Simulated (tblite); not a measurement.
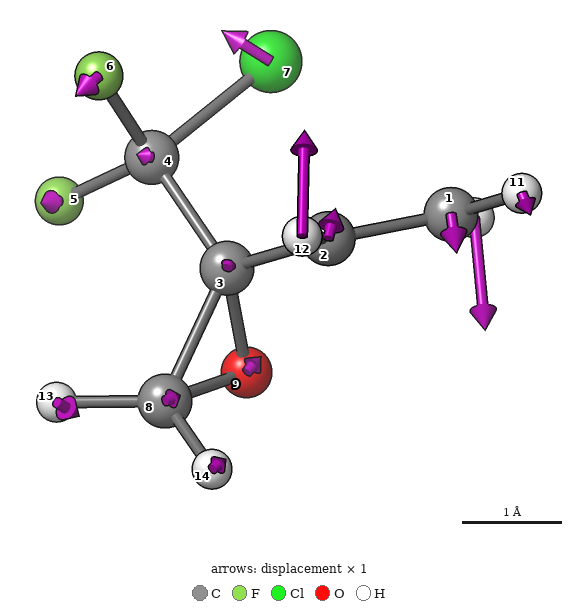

This is a relaxation of C₅H₅ClF₂O. The starting structure is drawn; purple arrows show the displacements, at their true length. The two geometries are superimposed by the best rigid fit.

Style: ball-and-stick. Shown at a tilt.

These are results of GFN2-xTB geometry optimisation, gas phase in tblite 0.8.0, not measurements. 

Q: Describe the change and its energy.

A: The largest move after the best rigid fit is that of an H atom, 1.30 Å. Largest moves by element: H 1.30 Å, Cl 0.61 Å, C 0.46 Å, F 0.37 Å, O 0.25 Å. Among the contacts that change: C–F 1.378 → 1.341 Å, C–H 1.116 → 1.084 Å, C–C 1.502 → 1.476 Å, C–C 1.462 → 1.488 Å. Bond angles that change, for instance: C–C–C 114.0° → 121.8°, F–C–F 112.6° → 105.7°, C–C–C 120.2° → 113.5°. Among other motions, torsion angles change about C–C by about 55°. The energy falls by 0.488 eV in 113 geometry steps. Cost: 1.3 s on 1 thread of Arm Neoverse N1, on a shared host.
